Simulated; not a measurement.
Single-point calculation of HfN

HfN (Fm-3m, 2 atoms in the cell), computed with DFT, PBEsol, plane waves, PAW, no spin polarisation.

The structure was built on a prototype by a generator; it need not be a known phase.

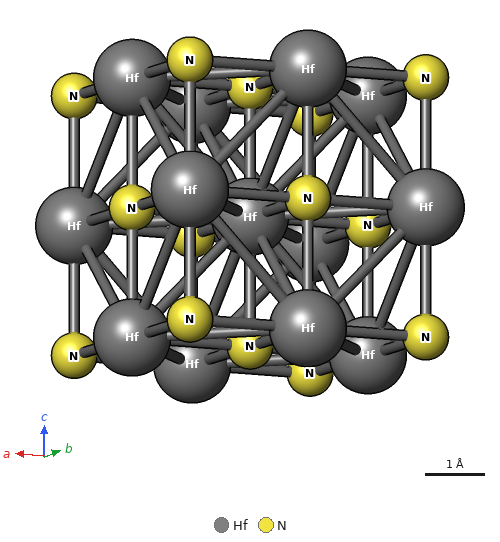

Figure 1. The input geometry (ball-and-stick view of the cell 4 times as large as that of the calculation, set on its symmetry axes, seen at an oblique angle). Near neighbours in the crystal (not all of them lie inside the picture): Hf has 12 Hf at 3.19 Å and 6 N at 2.26 Å; N has 6 Hf at 2.26 Å.

Input
```yaml
crystal:
  lattice:
    - [0.0, 2.2590026142, 2.2590026142]
    - [2.2590026142, 0.0, 2.2590026142]
    - [2.2590026142, 2.2590026142, 0.0]
  atoms:
    - { symbol: Hf, position: [0.5, 0.5, 0.5] }
    - { symbol: "N", position: [0.0, 0.0, 0.0] }
basis:
  ecutwfc: 420
  ecutrho_ratio: 4
kpoints:
  mp_grid: { grid: [14, 14, 14], shift: [0.5, 0.5, 0.5] }
hamiltonian:
  xc: pbesol
scf:
  occupations: { method: gaussian, width: 0.05 }
output:
  forces: true
  stress: true
  write_density: true
  write_potential: true
  elf: true
  volumetric_format: npy
```

Run on 4 threads of Intel Xeon @ 2.50GHz (Skylake/Cascade Lake), 189 GiB of memory available, shared host.

Command:
```bash
dft run input.yaml --threads 4 --pin off --max-ram 9216MiB --backend cpu --events-out ev --progress --plain --runs-dir out
```

What the program printed
```
Warning: crystal.symmetry: narrowed to the stabiliser of the k-point mesh — unitary ops 48 → 12; excluded 36 operations that carry a point of the 14×14×14 mesh (shift [0.5, 0.5, 0.5]) off the mesh (the run samples exactly the mesh kpoints.mp_grid names, as under crystal.symmetry.detect: false, and its converged state has the mesh's symmetry, not the crystal's; ε∞, the Born charges and the force constants of a linear response (`dielectric:` by the response, `phonons.method: dfpt`) are averaged over those of the crystal's operations that the state keeps within a tolerance, where `mesh_tensors`, `unaveraged_element` or `gamma_mean_max_change_ev_ang2` stands beside them; a row that `dielectric.field_direction` solves alone is averaged likewise, with nothing beside; a Γ-centred mesh of equal divisions is mapped onto itself by every operation and keeps the whole group, as does a half-shifted one under kpoints.further_shifts: images)
Engine: dft, x86_64-unknown-linux-gnu
Pseudopotentials: kind: paw
Pseudopotential: Hf, paw, valence charge 26, recommended cutoff 420 eV (normal), Hf.paw
Pseudopotential: N, paw, valence charge 5, recommended cutoff 420 eV (normal), N.paw
Functional definition: PBEsol
  exchange = pbesol_x
  correlation = pbesol_c
Crystal: 2 atoms, lattice volume = 23.056 Å³
Basis set: ecut = 420 eV, 459 PW (Γ), exchange–correlation on 48×48×48 points (8 copies of the dense FFT grid, shifted against one another)
Bands: 20, of which v1, the nominal top of the filled ones, is band 16 counted from 1 (15 counted from 0)
Symmetry: 12 space group operations
k-points: 280 of 2744
Non-local potential: Hf, projectors of the file, l = 0: 3, l = 1: 2, l = 2: 2, l = 3: 3
Non-local potential: N, projectors of the file, l = 0: 2, l = 1: 2, l = 2: 1
PAW form: soft (Blöchl's): semilocal exchange-correlation on the pseudo side does not see the compensation charge
PAW frozen core: Hf, regenerated for the run's functional, and the local potential with it (the file was generated under x = pbe(κ = 0.804, μ = 0.2195149727645171), c = pbe(β = 0.06672455060314922))
PAW frozen core: N, regenerated for the run's functional, and the local potential with it (the file was generated under x = pbe(κ = 0.804, μ = 0.2195149727645171), c = pbe(β = 0.06672455060314922))
PAW one-centre angular grid: Hf, 590 points (default); XC on 64 Gauss nodes
PAW one-centre angular grid: N, 110 points (default); XC on 64 Gauss nodes
Initial density: superposition of atomic densities (neutral atoms: chi_scale 0, normalization atom), corrected by the library's trained network
Initial wavefunctions: pseudopotential atomic-orbital guess
Functional: x = pbesol(κ = 0.804, μ = 0.12345679012345678), c = pbesol(β = 0.046)
SCF iter   1: F=—  HF=-15980.249124 eV  |F-HF|=—  |Δ(HF+E_count)|=         —  Δρ=8.46e-3  dr2=1.46e-2  ethr=1.77e-3  ⟨swp⟩=5.2  Hψ=23943  notcnv=0
preconditioner: auto → Kerker (q_TF=auto, 2.866 Å⁻¹)  [metal: Δε(μ)=0.006 eV  Ē_g=18.957 eV  σ=0.050 eV  W_gap=0.07  n_scr=14 (ndim 8)  ℏωp=41.6 eV  f_vac=0.000  D(μ)=0.74/eV (n_scr^D=8)]
SCF iter   2: F=—  HF=-15980.245223 eV  |F-HF|=—  |Δ(HF+E_count)|=   3.90e-3  Δρ=2.33e-3  dr2=9.14e-4  ethr=4.70e-5  ⟨swp⟩=1.9  Hψ=8841  notcnv=0  defer=90
SCF iter   3: F=—  HF=-15980.245017 eV  |F-HF|=—  |Δ(HF+E_count)|=   2.06e-4  Δρ=8.77e-4  dr2=1.19e-4  ethr=2.95e-6  ⟨swp⟩=2.0  Hψ=6413  notcnv=0  defer=90
SCF iter   4: F=—  HF=-15980.245003 eV  |F-HF|=—  |Δ(HF+E_count)|=   1.35e-5  Δρ=3.26e-4  dr2=1.60e-5  ethr=3.85e-7  ⟨swp⟩=2.0  Hψ=9823  notcnv=0  defer=90
SCF iter   5: F=—  HF=-15980.244978 eV  |F-HF|=—  |Δ(HF+E_count)|=   2.57e-5  Δρ=9.36e-5  dr2=1.31e-6  ethr=5.18e-8  ⟨swp⟩=2.3  Hψ=9940  notcnv=0  defer=90
SCF iter   6: F=—  HF=-15980.244979 eV  |F-HF|=—  |Δ(HF+E_count)|=   1.55e-6  Δρ=1.96e-5  dr2=6.16e-8  ethr=3.23e-10  ⟨swp⟩=8.4  Hψ=41745  notcnv=0
SCF iter   7: F=-15980.244979 eV  HF=-15980.244979 eV  |F-HF|=1.60e-8  |Δ(HF+E_count)|=   1.21e-7  Δρ=5.08e-6  dr2=4.62e-9  ethr=1.99e-10  ⟨swp⟩=9.3  Hψ=37708  notcnv=0
SCF 1 converged in 7 iterations: F = -15980.244979 eV  dr2 = 4.62e-9
  Residual-converged pass: ⟨swp⟩=1.0  Hψ=6727  notcnv=0  max |occ|·‖R‖ = 7.1e-9 eV (tolerance 1.0e-8 eV)  dr2=4.62e-9  dr2_onsite=2.96e-8  max |Δocc| = 9.1e-10
  greatest PAW one-centre occupation: 0.998 electrons in one spin orbital (limit 2), on the Hf atom at site 0 (counted from 0), in its partial waves of l = 3
```

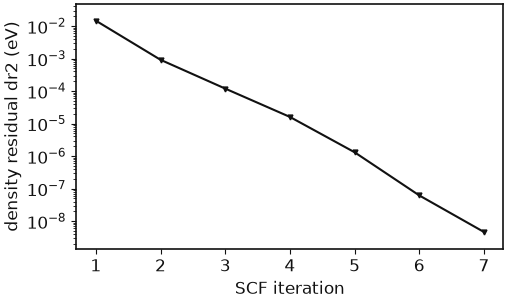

Figure 2. Convergence of the self-consistent field: density residual dr2 against the SCF iteration. The residual falls at every step.

```
SCF converged after 7 iterations
Free energy (F): -15980.244979 eV
Harris-Foulkes:  -15980.244979 eV  (|F-HF|=1.60e-8)
Internal energy: -15980.244053 eV  (E = F + TS)
E sigma→0 (E₀):  -15980.244516 eV
Entropy (-TS):   -0.000926 eV (-0.463 meV/atom)
Fermi energy:    23.705692 eV
--- Per-component energies (eV) ---
  E_band       = 178.162144
  E_kinetic    = 556.520721
  E_local      = -4724.871161  (includes V_loc(G=0)·N_el)
  E_nonlocal   = -1192.726950
  E_hartree    = 2241.072749
  E_xc         = -358.771704
  E_vxc        = -344.211178  (∫ρ·V_xc dr)
  E_paw        = -6929.474140  (= ΣΔE_a)
  E_vpaw       = 1401.308073  (= ΣTr[D̂ρ^β])
  E_aug_tail   = 0.000093  (compensation charges beyond the density's cutoff)
  E_ewald      = -5573.272852
  E_core_change = 1.279190  (= ΣΔE_core)
  E_smearing   = -0.000926  (= −TS)
  E_closure    = 0.000000  (closes the sum)
  Σ components = -15980.244979   (vs F -15980.244979, Δ=0.00e0)
--- Forces (eV/Å), atoms counted from 1 ---
  atom   1  Hf     0.00000000     0.00000000    -0.00000000
  atom   2  N     -0.00000000     0.00000000    -0.00000000
  max |Σ_I F_I| component: 5.00e-29 eV/Å
--- Stress (GPa, compression-positive) ---
       -3.042596      -0.107399      -0.107399
       -0.107399      -3.042596      -0.107399
       -0.107399      -0.107399      -3.042596
  P = ⅓ Tr σ = -3.0426 GPa (-30.426 kbar)
--- Band table (eV; the first three rows and the last of 280) ---
  k-point 0: bands = ["-38.9597", "-7.3812", "-7.3681", "-7.3681", "6.2773", "11.0895", "11.0902", "11.0902", "11.1241", "11.2227", "11.2227", "11.2238", "20.6541", "20.7151", "20.7151", "23.3568", "23.3568", "23.3570", "25.5733", "25.7311"]
  k-point 1: bands = ["-38.9556", "-7.4458", "-7.3834", "-7.3691", "6.4305", "11.0917", "11.0946", "11.0969", "11.1276", "11.2169", "11.2196", "11.2232", "19.9662", "20.2525", "20.4660", "23.4672", "23.4687", "23.7774", "25.7676", "26.2993"]
  k-point 2: bands = ["-38.9464", "-7.6005", "-7.4018", "-7.3789", "6.7870", "11.0981", "11.1075", "11.1112", "11.1360", "11.2054", "11.2094", "11.2236", "18.8612", "19.5322", "19.8022", "23.7101", "23.8913", "24.3512", "26.5736", "27.3602"]
  k-point 279: bands = ["-38.8973", "-8.3188", "-7.4882", "-7.4609", "8.7422", "11.1466", "11.1497", "11.1774", "11.1962", "11.1984", "11.2226", "11.3573", "14.9293", "17.5491", "17.5731", "26.7194", "26.8412", "27.3269", "28.9379", "32.3427"]
```

File v_z.tsv
```
# z_ang	v_es[eV]	v_tot[eV]
# format = dft-planar-average/11
# xc	pbesol
# density_cutoff_ev	1680
# datasets	Hf=:simpson_from_first_knot:soft:shift=-916684	N=:simpson_from_first_knot:soft:shift=-194789
# lattice	0.000000000	2.259002614	2.259002614
# lattice	2.259002614	0.000000000	2.259002614
# lattice	2.259002614	2.259002614	0.000000000
# sites	2
# site	72	2.259002614	2.259002614	2.259002614
# site	7	0.000000000	0.000000000	0.000000000
0.000000	1.402234e1	1.486975e0
0.133113	1.417380e1	1.664800e0
0.266226	1.456623e1	2.106634e0
0.399339	1.501297e1	2.575630e0
0.532452	1.521346e1	2.743391e0
0.665565	1.493787e1	2.368735e0
0.798678	1.412229e1	1.379393e0
0.931791	1.285099e1	-1.603803e-1
1.064904	1.145874e1	-1.936534e0
1.198017	1.032983e1	-3.531189e0
1.331130	9.558565e0	-4.750835e0
1.464243	9.113952e0	-5.517180e0
1.597356	8.971126e0	-5.777014e0
1.730469	9.113952e0	-5.517180e0
1.863582	9.558565e0	-4.750835e0
1.996695	1.032983e1	-3.531189e0
2.129808	1.145874e1	-1.936534e0
2.262921	1.285099e1	-1.603803e-1
2.396034	1.412229e1	1.379393e0
2.529147	1.493787e1	2.368735e0
2.662260	1.521346e1	2.743391e0
2.795373	1.501297e1	2.575630e0
2.928486	1.456623e1	2.106634e0
3.061599	1.417380e1	1.664800e0
```

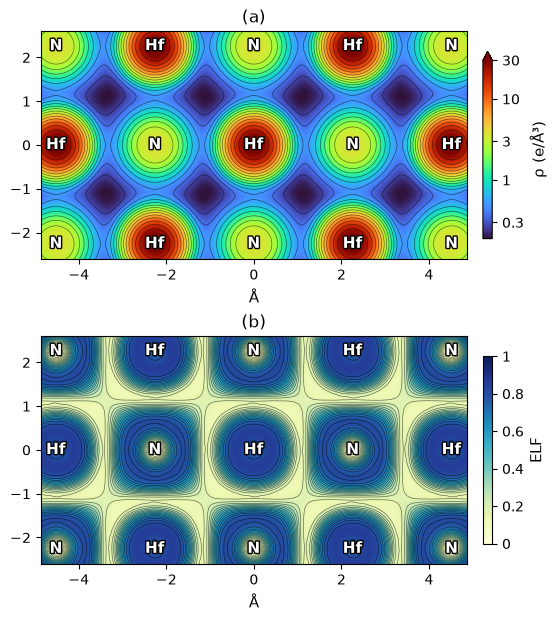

Figure 3. (a) valence pseudo-density; (b) ELF on the (100) plane of the conventional cell. The section cuts through Hf and N sites. Hf–N (2.26 Å): ρ at the midpoint is about 0.52 e/Å³; the ELF peaks at about 0.80 in the valence shell of N, 0.6 Å from its nucleus, and drops to about 0.15 between the two atoms (no shared pair; the contact is polar). Hf–Hf (3.19 Å): ρ is about 0.19 e/Å³ halfway; the ELF is about 0.15 at the midpoint; no localised pair between them. Away from the nuclei the density in this plane falls to 0.19 e/Å³ at its lowest. The strong features right at Hf lie inside the PAW spheres (semicore, d or f shells) and say nothing about bonding. In a PAW calculation such maps are meaningful between the atoms, not at the nuclei.

Results in brief

```json
{"quantity": "outcome", "value": "converged"}
{"quantity": "space group (tolerance 0.01 Å)", "value": "Fm-3m (225)"}
{"quantity": "electrons treated", "value": "31"}
{"quantity": "free energy", "value": "−15980.2450 eV"}
{"quantity": "Fermi energy", "value": "23.706 eV"}
{"quantity": "pressure", "value": "−3.04 GPa"}
{"quantity": "largest force (length of the vector)", "value": "under 0.001 eV/Å"}
{"quantity": "wall time", "value": "8 s (CPU time 26 s)"}
{"quantity": "peak memory", "value": "0.44 GiB"}
```

Notes

Settings chosen away from the usual ones: kpoints.mp_grid.shift = [0.5, 0.5, 0.5]. Warnings of the run: the k-point mesh lowers the symmetry that the run can use. Spin–orbit coupling is left out, which matters for Hf. The cell holds an odd number of electrons but the run has no spin polarisation, so it comes out as a metal.
